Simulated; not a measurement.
**InAs (F-43m): zone-centre modes under pressure**

Wanted: Grüneisen parameters and pressure coefficients of the modes of InAs (F-43m).

Program: an electronic-structure code. Level of theory: DFT LDA, scalar-relativistic, plane waves, PAW; PAW set soft_1. Results are calculated unless marked as measured.

The database entry behind the starting cell differs from later determinations by our own check (about 0.4 % short), so it need not match the best structure at ambient conditions.

## (1) The starting structure

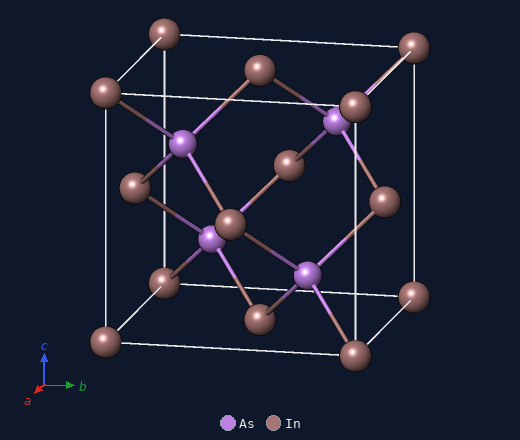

Start, viewed slightly off an axis; arsenic purple, indium brown. This picture shows the conventional cell, with its axes. Bonds to atoms that aren't drawn are left out. Some periodic images of atoms are drawn too.

## (2) Bringing the structure to rest

The cell and atoms are relaxed, since residual forces and stress would shift the frequencies.

File input.yaml:

```yaml
crystal:
  lattice:
    - [0.0, 3.018, 3.018]
    - [3.018, 0.0, 3.018]
    - [3.018, 3.018, 0.0]
  atoms:
    - { symbol: As, position: [0.75, 0.75, 0.75] }
    - { symbol: In, position: [0.0, 0.0, 0.0] }
kpoints:
  mp_grid: { grid: [12, 12, 12] }
hamiltonian:
  xc: lda
  pseudopotentials: { kind: paw, paw: { folder: soft_1 }, xc_functional: pbe }
scf:
  occupations: { method: gaussian, width: 0.1 }
output:
  forces: true
  stress: true
  eigenvalues: true
  write_density: true
  write_potential: true
  elf: true
  volumetric_format: npy
relax:
  adjacent_minimum: "off"
  f_tol: 0.005
  max_steps: 80
  cell: { stress_tol: 0.05 }
```

Run with:

```sh
dft run input.yaml --threads 4 --pin off --max-ram 10240MiB --backend cpu --events-out ev --progress --plain --runs-dir out
```

Numbers of over 12 decimals in the logs are rounded to 6 here.

Output:

```text
Engine: dft, x86_64-unknown-linux-gnu
Pseudopotentials: kind: paw
Pseudopotential: As, paw, valence charge 15, recommended cutoff 420 eV (normal), soft_1/As.paw
Pseudopotential: In, paw, valence charge 13, recommended cutoff 420 eV (normal), soft_1/In.paw
Functional definition: SPW92
  exchange = slater_x
  correlation = pw_c
Crystal: 2 atoms, lattice volume = 54.978 Å³
Basis set: ecut = 420 eV, 1067 PW (Γ)
Bands: 18, of which v1, the nominal top of the filled ones, is band 14 counted from 1 (13 counted from 0)
Symmetry: 24 space group operations
Space group: F-43m (ITA 216), of the structure as read, at distance tolerance 3.8e-5 Å
k-points: 72 of 1728 (time reversal used)
Non-local potential: As, projectors of the file, l = 0: 2, l = 1: 2, l = 2: 3, l = 3: 1
Non-local potential: In, projectors of the file, l = 0: 2, l = 1: 2, l = 2: 2, l = 3: 1
PAW form: soft (Blöchl's): semilocal exchange-correlation on the pseudo side does not see the compensation charge
PAW frozen core: As, regenerated for the run's functional, and the local potential with it (the file was generated under x = pbe(κ = 0.804, μ = 0.219515), c = pbe(β = 0.066725))
PAW frozen core: In, regenerated for the run's functional, and the local potential with it (the file was generated under x = pbe(κ = 0.804, μ = 0.219515), c = pbe(β = 0.066725))
PAW one-centre angular grid: As, 590 points (default); XC on 64 Gauss nodes
PAW one-centre angular grid: In, 590 points (default); XC on 64 Gauss nodes
Initial density: superposition of atomic densities (chi_scale 0.1, normalization cell, long waves kept (reshape's long-wave potential 0.00 eV rms))
Initial wavefunctions: pseudopotential atomic-orbital guess
Functional: x = slater, c = lda
SCF iter   1: F=—  HF=-10231.428511 eV  |F-HF|=—  |Δ(HF+E_count)|=         —  Δρ=2.79e-2  dr2=3.80e-1  ethr=3.10e-3  ⟨swp⟩=6.0  Hψ=6483  notcnv=0
preconditioner: auto → none  [insulator: Δε(μ)=0.799 eV  Ē_g=14.686 eV  σ=0.100 eV  W_gap=0.80  n_scr=14 (ndim 8)  ℏωp=21.2 eV  f_vac=0.007  D(μ)=0.03/eV (n_scr^D=0)  ε∞_Penn≈3.1]
SCF iter   2: F=—  HF=-10231.320166 eV  |F-HF|=—  |Δ(HF+E_count)|=   1.08e-1  Δρ=1.24e-2  dr2=6.29e-2  ethr=1.36e-3  ⟨swp⟩=2.0  Hψ=2159  notcnv=0
SCF iter   3: F=—  HF=-10231.305444 eV  |F-HF|=—  |Δ(HF+E_count)|=   1.47e-2  Δρ=2.51e-3  dr2=7.75e-3  ethr=2.25e-4  ⟨swp⟩=2.6  Hψ=2371  notcnv=0
SCF iter   4: F=—  HF=-10231.302145 eV  |F-HF|=—  |Δ(HF+E_count)|=   3.30e-3  Δρ=6.61e-4  dr2=1.15e-4  ethr=2.77e-5  ⟨swp⟩=2.0  Hψ=2305  notcnv=0
SCF iter   5: F=—  HF=-10231.302170 eV  |F-HF|=—  |Δ(HF+E_count)|=   2.53e-5  Δρ=1.75e-4  dr2=5.70e-6  ethr=4.10e-7  ⟨swp⟩=3.0  Hψ=2305  notcnv=0
SCF iter   6: F=—  HF=-10231.302173 eV  |F-HF|=—  |Δ(HF+E_count)|=   2.99e-6  Δρ=1.24e-5  dr2=3.42e-8  ethr=3.57e-10  ⟨swp⟩=8.3  Hψ=9766  notcnv=0
SCF iter   7: F=-10231.302173 eV  HF=-10231.302173 eV  |F-HF|=1.57e-8  |Δ(HF+E_count)|=   1.79e-8  Δρ=4.62e-6  dr2=1.05e-8  ethr=1.22e-10  ⟨swp⟩=8.1  Hψ=8269  notcnv=0
SCF 1 converged in 7 iterations: F = -10231.302173 eV  dr2 = 1.05e-8
  greatest PAW one-centre occupation: 0.999 electrons in one spin orbital (limit 2), on the As atom at site 0 (counted from 0), in its partial waves of l = 2
relax step   1: F+E_penalty+E_count = -10231.30217341 eV  Δ(F+E_penalty+E_count) = +0.000e0 eV  max|allowed force component| = 1.162e-16 eV/Å  Δτ_max = 0.0000 Å  P = -0.302 GPa  Ω = 54.978 Å³  (7 SCF iters, dr2 threshold 1.00e-7 eV, accepted)
Crystal: 2 atoms, lattice volume = 54.604 Å³
Initial density: handed on by an earlier stage of this run
Initial wavefunctions: those handed on with the density
iter 1 solved again at ethr=2.23e-7 eV; its pass at ethr=3.10e-3 eV (dr2=6.26e-5 eV) is discarded
SCF iter   1: F=—  HF=-10231.302474 eV  |F-HF|=—  |Δ(HF+E_count)|=         —  Δρ=2.57e-4  dr2=5.31e-5  ethr=2.23e-7  ⟨swp⟩=2.0  Hψ=7413  notcnv=0
preconditioner: auto → none  [insulator: Δε(μ)=0.728 eV  Ē_g=14.678 eV  σ=0.100 eV  W_gap=0.79  n_scr=14 (ndim 8)  ℏωp=21.3 eV  f_vac=0.084  D(μ)=0.03/eV (n_scr^D=0)  ε∞_Penn≈3.1]
SCF iter   2: F=—  HF=-10231.302460 eV  |F-HF|=—  |Δ(HF+E_count)|=   1.37e-5  Δρ=1.08e-4  dr2=5.90e-6  ethr=1.90e-7  ⟨swp⟩=2.0  Hψ=1558  notcnv=0
SCF iter   3: F=—  HF=-10231.302459 eV  |F-HF|=—  |Δ(HF+E_count)|=   9.73e-7  Δρ=3.80e-5  dr2=8.66e-7  ethr=2.11e-8  ⟨swp⟩=2.0  Hψ=2304  notcnv=0
SCF iter   4: F=-10231.302459 eV  HF=-10231.302459 eV  |F-HF|=4.45e-9  |Δ(HF+E_count)|=   1.27e-7  Δρ=8.15e-6  dr2=1.82e-8  ethr=7.14e-10  ⟨swp⟩=9.9  Hψ=9523  notcnv=0
SCF 2 converged in 4 iterations: F = -10231.302459 eV  dr2 = 1.82e-8
  Residual-converged pass: ⟨swp⟩=1.0  Hψ=1584  notcnv=0  max |occ|·‖R‖ = 7.0e-9 eV (tolerance 1.0e-8 eV)  dr2=1.82e-8  dr2_onsite=7.96e-9  max |Δocc| = 1.9e-11
relax step   2: F+E_penalty+E_count = -10231.30245919 eV  Δ(F+E_penalty+E_count) = -2.858e-4 eV  max|allowed force component| = 4.713e-17 eV/Å  Δτ_max = 0.0000 Å  P = +0.106 GPa  Ω = 54.604 Å³  energy of the carried Pulay correction = +5.320e-5 eV  (4 SCF iters, dr2 threshold 2.00e-7 eV, accepted)
Crystal: 2 atoms, lattice volume = 54.700 Å³
iter 1 solved again at ethr=1.44e-8 eV; its pass at ethr=3.10e-3 eV (dr2=4.04e-6 eV) is discarded
SCF iter   1: F=—  HF=-10231.302478 eV  |F-HF|=—  |Δ(HF+E_count)|=         —  Δρ=6.51e-5  dr2=3.55e-6  ethr=1.44e-8  ⟨swp⟩=2.0  Hψ=7317  notcnv=0
preconditioner: auto → none  [insulator: Δε(μ)=0.722 eV  Ē_g=14.671 eV  σ=0.100 eV  W_gap=0.79  n_scr=14 (ndim 8)  ℏωp=21.3 eV  f_vac=0.086  D(μ)=0.03/eV (n_scr^D=0)  ε∞_Penn≈3.1]
SCF iter   2: F=—  HF=-10231.302477 eV  |F-HF|=—  |Δ(HF+E_count)|=   1.01e-6  Δρ=2.62e-5  dr2=3.67e-7  ethr=1.27e-8  ⟨swp⟩=2.0  Hψ=1562  notcnv=0
SCF iter   3: F=—  HF=-10231.302477 eV  |F-HF|=—  |Δ(HF+E_count)|=   8.69e-8  Δρ=9.71e-6  dr2=5.42e-8  ethr=1.31e-9  ⟨swp⟩=2.0  Hψ=2300  notcnv=0
SCF iter   4: F=-10231.302477 eV  HF=-10231.302477 eV  |F-HF|=1.15e-10  |Δ(HF+E_count)|=   1.00e-8  Δρ=1.82e-6  dr2=9.60e-10  ethr=9.99e-11  ⟨swp⟩=7.8  Hψ=6907  notcnv=0
SCF 3 converged in 4 iterations: F = -10231.302477 eV  dr2 = 9.60e-10
relax step   3: F+E_penalty+E_count = -10231.30247685 eV  Δ(F+E_penalty+E_count) = -1.766e-5 eV  max|allowed force component| = 2.909e-17 eV/Å  Δτ_max = 0.0000 Å  P = -0.001 GPa  Ω = 54.700 Å³  energy of the carried Pulay correction = +3.944e-5 eV  (4 SCF iters, dr2 threshold 2.80e-8 eV, accepted)
Initial wavefunctions: pseudopotential atomic-orbital guess (no wavefunctions were taken with the density)
iter 1 solved again at ethr=6.82e-8 eV; its pass at ethr=3.10e-3 eV (dr2=1.91e-5 eV) is discarded
SCF iter   1: F=—  HF=-10231.302436 eV  |F-HF|=—  |Δ(HF+E_count)|=         —  Δρ=5.01e-6  dr2=2.59e-9  ethr=6.82e-8  ⟨swp⟩=3.0  Hψ=10006  notcnv=0
eigensolver tolerance schedule: the retry pair's looser diagonalisation over-reported the residual by 7385.32 of it (diagonalisation noise at 0.19 of the residual, at the tolerance the schedule requests for it); recorded, not acted on — ethr = c·dr2/N_el stays at c = 1.0e-1
SCF iter   2: F=—  HF=-10231.302436 eV  |F-HF|=—  |Δ(HF+E_count)|=   6.83e-7  Δρ=2.61e-6  dr2=9.35e-10  ethr=9.24e-12  ⟨swp⟩=3.0  Hψ=2702  notcnv=0
SCF iter   3: F=—  HF=-10231.302436 eV  |F-HF|=—  |Δ(HF+E_count)|=  5.93e-10  Δρ=5.69e-7  dr2=1.36e-10  ethr=3.34e-12  ⟨swp⟩=2.9  Hψ=1930  notcnv=0
SCF iter   4: F=-10231.302436 eV  HF=-10231.302436 eV  |F-HF|=9.09e-12  |Δ(HF+E_count)|=  3.09e-11  Δρ=1.51e-7  dr2=7.67e-12  ethr=1.00e-12  ⟨swp⟩=4.0  Hψ=5972  notcnv=0
SCF 4 converged in 4 iterations: F = -10231.302436 eV  dr2 = 7.67e-12
relax step   4: F+E_penalty+E_count = -10231.30243580 eV  Δ(F+E_penalty+E_count) = +4.105e-5 eV  max|allowed force component| = 1.697e-17 eV/Å  Δτ_max = 0.0000 Å  P = -0.002 GPa  Ω = 54.700 Å³  stress off target by 1.52e-3 GPa  SCF on the basis re-selected at this cell (its energy is not comparable with the rows above)  (4 SCF iters)
basis re-selected at this cell: Δ(F+E_penalty+E_count) = +4.105e-5 eV, ΔP = -0.000 GPa vs the last step (what re-selecting the basis moved, of the pressure what is left beyond the Pulay correction that the steps carried, after the strain that the cell walked since its last selection, with what the two solves' SCF thresholds leave and, on support functions, any second-order correction that the steps lacked; it is no m [...]
SCF converged after 4 iterations
Free energy (F): -10231.302436 eV
Harris-Foulkes:  -10231.302436 eV  (|F-HF|=9.09e-12)
Internal energy: -10231.302286 eV  (E = F + TS)
E sigma→0 (E₀):  -10231.302361 eV
Entropy (-TS):   -0.000149 eV (-0.075 meV/atom)
Fermi energy:    7.556940 eV
--- Per-component energies (eV) ---
  E_band       = -323.908764
  E_kinetic    = 318.612271
  E_local      = -3471.973670  (includes V_loc(G=0)·N_el)
  E_nonlocal   = -59.464319
  E_hartree    = 1725.487375
  E_xc         = -212.397231
  E_vxc        = -164.759371  (∫ρ·V_xc dr)
  E_paw        = -6001.858079  (= ΣΔE_a)
  E_vpaw       = -397.298490  (= ΣTr[D̂ρ^β])
  E_aug_tail   = 0.000082  (compensation charges beyond the density's cutoff)
  E_ewald      = -2532.068478
  E_core_change = 2.359764  (= ΣΔE_core)
  E_smearing   = -0.000149  (= −TS)
  E_closure    = 0.000000  (closes the sum)
  Σ components = -10231.302436   (vs F -10231.302436, Δ=0.00e0)
--- Forces (eV/Å), atoms counted from 1 ---
  atom   1  As     0.00000000    -0.00000000    -0.00000000
  atom   2  In    -0.00000000     0.00000000     0.00000000
  max |Σ_I F_I| component: 3.31e-17 eV/Å
--- Stress (GPa, compression-positive) ---
       -0.001516       0.000000       0.000000
        0.000000      -0.001516       0.000000
        0.000000       0.000000      -0.001516
  P = ⅓ Tr σ = -0.0015 GPa (-0.015 kbar)
--- Band table (eV; the first three rows and the last of 72) ---
  k-point 0: bands = [... 10 lower, -4.5071, 7.1124, 7.4992, 7.4992, 7.4992, 11.3397, 11.3397, 11.3397]
  k-point 1: bands = [... 10 lower, -4.4324, 6.1301, 7.4048, 7.4048, 8.2213, 11.3622, 11.4776, 11.4776]
  k-point 2: bands = [... 10 lower, -4.2171, 4.8973, 7.1760, 7.1760, 8.6238, 11.7281, 11.7920, 11.7920]
  k-point 71: bands = [... 10 lower, -2.3912, 1.6729, 4.4770, 4.5506, 11.6601, 11.7171, 12.3976, 13.4863]
--- Relaxed structure (3 steps of the walk, 3 accepted, 1 SCFs on fresh bases) ---
  F+E_penalty+E_count = -10231.30243580 eV   max|allowed force component| = 1.697e-17 eV/Å   (the final SCF, on the basis selected at the relaxed cell)
  cell:  # Å, volume = 54.7002 Å³
    - [0, 3.012911660525, 3.012911660525]
    - [3.012911660525, 0, 3.012911660525]
    - [3.012911660525, 3.012911660525, 0]
  atoms:
    - { symbol: As, position: [0.75, 0.75, 0.75] }
    - { symbol: In, position: [0, 0, 0] }
```

It took 5.5 s on 4 threads of AMD EPYC 7B13 (Zen 3), shared host; peak memory 0.48 GiB.

Relaxation path:

| step | energy less that of the first step (eV) | largest force component (eV/Å) | pressure (GPa) | volume (Å³) |
| --- | --- | --- | --- | --- |
| 1 | 0.0000 | 0.0000 | -0.30 | 54.98 |
| 2 | -0.0003 | 0.0000 | 0.11 | 54.60 |
| 3 | -0.0003 | 0.0000 | 0.00 | 54.70 |
| 4* | -0.0003 | 0.0000 | 0.00 | 54.70 |

Relaxation steps marked * repeat the geometry before them on a plane-wave basis chosen anew for their cell, so energy and pressure can jump there.

The run keeps the 24 symmetry operations that it works with, so distortions that break them were not tested.

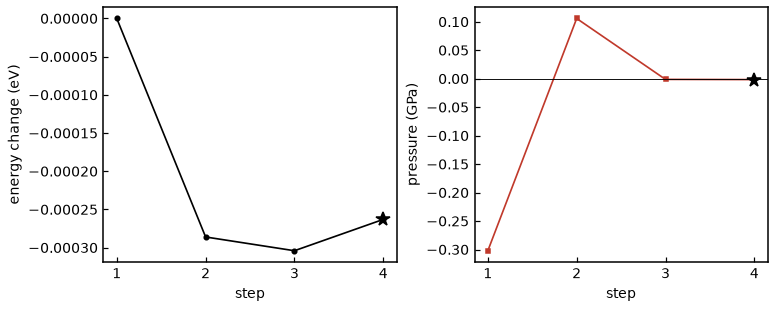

Energy and pressure along the relaxation. Stars mark steps on a basis chosen anew.

```csv
"conventional cell, symmetrised",before,after,change
a (Å),6.036,6.026,-0.2 %
b (Å),6.036,6.026,-0.2 %
c (Å),6.036,6.026,-0.2 %
volume (Å³/atom),27.49,27.35,-0.5 %
```

The relaxed structure:

```
As In
1.0
     0.00000    3.01291    3.01291
     3.01291    0.00000    3.01291
     3.01291    3.01291    0.00000
As In
1 1
Direct
  0.75000 0.75000 0.75000
  0.00000 0.00000 0.00000
```

Numbers from this step:

```
pressure          : -0.001516 GPa
volume per atom   : 27.35 Å³
gap on the k-mesh : 0 eV
```

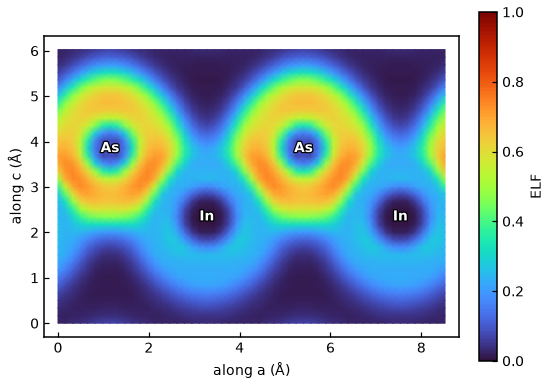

ELF in the ac plane of a cell with a along [110], b along [-110] and c along [001] of the cube at fractional y = 0.000, with atoms of As and In within 0.2 Å of it. It is the smooth field of the valence electrons, not physical close to the nuclei. The map starts off the cell's origin, so that atoms lie inside it.

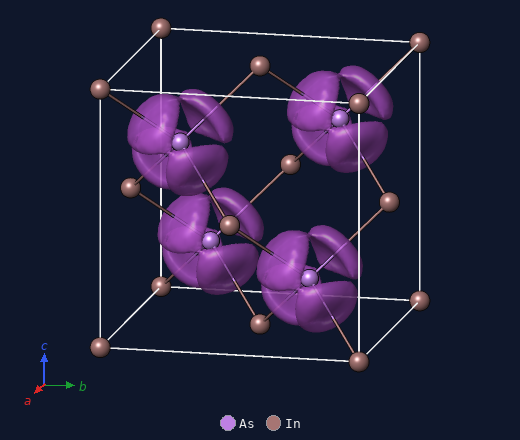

Surface of ELF = 0.66. Bonds to atoms that aren't drawn are left out.

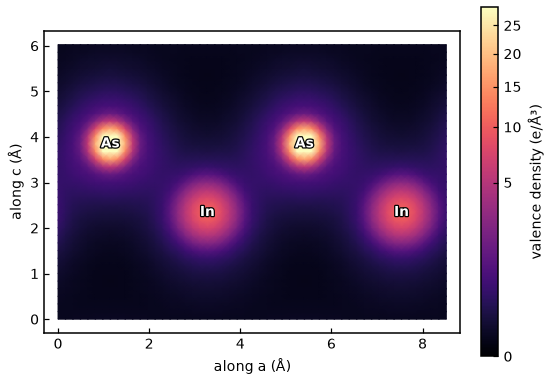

Valence density in the ac plane of a cell with a along [110], b along [-110] and c along [001] of the cube at fractional y = 0.000, with atoms of As and In within 0.2 Å of it. It is the smooth field of the valence electrons, not physical close to the nuclei. The map starts off the cell's origin, so that atoms lie inside it. The colour scale is stretched toward low values.

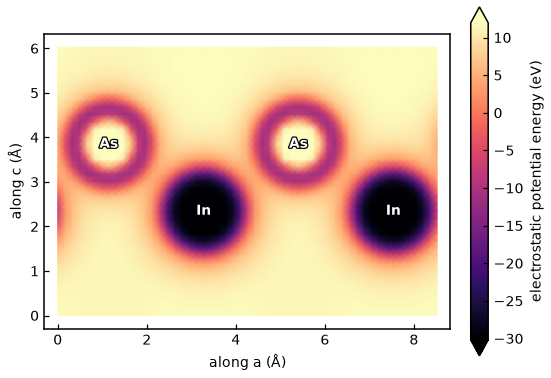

Electrostatic potential energy in the ac plane of a cell with a along [110], b along [-110] and c along [001] of the cube at fractional y = 0.000, with atoms of As and In within 0.2 Å of it. With pseudopotentials it is smooth inside the atoms' cores, unlike the true potential. The map starts off the cell's origin, so that atoms lie inside it.

In this step the volume went from 27.49 to 27.35 Å³/atom.

## (3) Tight relaxation

At this level the gap closes at Γ, and partly filled states there would soften the modes. So, after a tight relaxation on a Γ-centred mesh that is not shown, the volume is relaxed again on 12×12×12 points shifted off Γ, the mesh of all runs that follow.

File input.yaml:

```yaml
crystal:
  lattice:
    - [0.0, 3.0129116605, 3.0129116605]
    - [3.0129116605, 0.0, 3.0129116605]
    - [3.0129116605, 3.0129116605, 0.0]
  atoms:
    - { symbol: As, position: [0.75, 0.75, 0.75] }
    - { symbol: In, position: [0.0, 0.0, 0.0] }
kpoints:
  mp_grid: { grid: [12, 12, 12], shift: [0.5, 0.5, 0.5] }
hamiltonian:
  xc: lda
  pseudopotentials: { kind: paw, paw: { folder: soft_1 }, xc_functional: pbe }
scf:
  occupations: { method: gaussian, width: 0.015 }
output:
  forces: true
  stress: true
  eigenvalues: true
relax:
  adjacent_minimum: "off"
  f_tol: 0.001
  max_steps: 60
  cell: { stress_tol: 0.01, fix: [shape] }
```

Output:

```text
[...]
k-point 181: bands = [... 10 lower, -2.9568, 1.6471, 5.9293, 6.4053, 8.8639, 11.9039, 12.3294, 14.4356]
--- Relaxed structure (2 steps of the walk, 2 accepted, 1 SCFs on fresh bases) ---
[...]
cell:  # Å, volume = 54.6936 Å³
    - [0, 3.012789, 3.012789]
    - [3.012789, 0, 3.012789]
    - [3.012789, 3.012789, 0]
  atoms:
    - { symbol: As, position: [0.749981, 0.749981, 0.749981] }
    - { symbol: In, position: [1.864466603360149e-5, 1.8644666033601497e-5, 1.8644666033601494e-5] }
[key lines of the parts left out:]
SCF converged after 7 iterations
Free energy (F): -10231.302744 eV
Fermi energy:    7.657223 eV
P = ⅓ Tr σ = 0.0018 GPa (0.018 kbar)
```

Elapsed: 9.8 s, on 4 threads; peak memory 0.57 GiB.

Little changed from the start: no atom moved by 0.005 Å and no cell edge by 0.1 %.

Numbers from this step:

| Property | Result |
| --- | --- |
| pressure | 0.001819 GPa |
| gap on the k-mesh | 0.3625 eV |

The largest force component left is 0.48 meV/Å and the pressure is 0.002 GPa, within the tolerances set. The cell now holds 27.35 Å³/atom.

(Continued in part 2 of 2.)

[Logs are printed without paths, hosts, clocks, repeated set-up lines and the standing remarks that a program may print on its own settings, such as how far it seeks lower states.]

[Hosts, paths, dates, database ids (printed as entryN), source tags and the programs' standing remarks are cut or masked in the printed files.]
